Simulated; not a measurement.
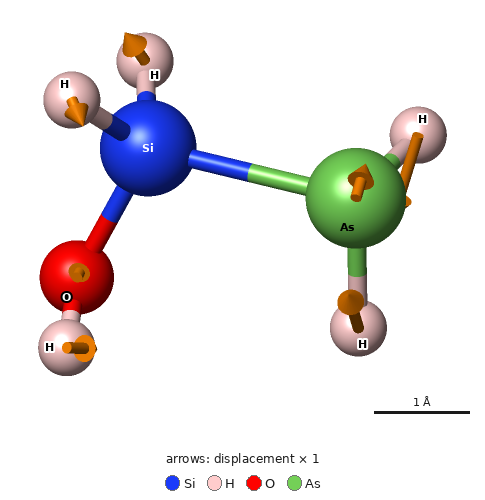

This is a relaxation of SiAsH$_{5}$O. The starting structure is drawn; orange arrows show the displacements, at their true length. The two geometries are superimposed by the best rigid fit.

A ball-and-stick model, seen face on.

It is one of the separated products of a reaction.

All numbers below come from RKS PBE0-D4/def2-TZVP. Set-up: force threshold 0.005 eV/Å; at most 200 steps.

**What did the optimiser do to the structure, and how much energy did it gain?**

The energy falls by 12.7 kJ/mol in 18 accepted moves (23 points after the start). The largest force component goes from 0.74 to 0.0037 eV/Å. The line search rejected the trial steps at points 1, 3, 12, 17, 22 of the run, counted from 0. The forces were under the threshold at step 21 (counted from 0), but the run went on from there. An H atom moves most after the best rigid fit: 1.05 Å. By element the largest moves are H 1.05 Å, As 0.49 Å, O 0.27 Å, Si 0.04 Å. Among the contacts that change: O–Si 1.662 → 1.648 Å, As–Si 2.377 → 2.363 Å. Among the angles between lasting bonds that change: H–Si–As 114.3° → 108.8°, O–Si–As 110.4° → 115.4°, H–Si–O 107.9° → 111.5°. Among other motions, groups turn about As–Si by about 65°.

Timing: the PBE0-D4/def2-TZVP relaxation behind this (8 atoms in its input) took 26 s on 8 threads of Arm Neoverse V2. The command was `dft run in.yaml --threads 8 --pin off --events-out ev --progress --plain --max-ram 19148MiB`. The host was shared, so the time is rough. The program was a development build.
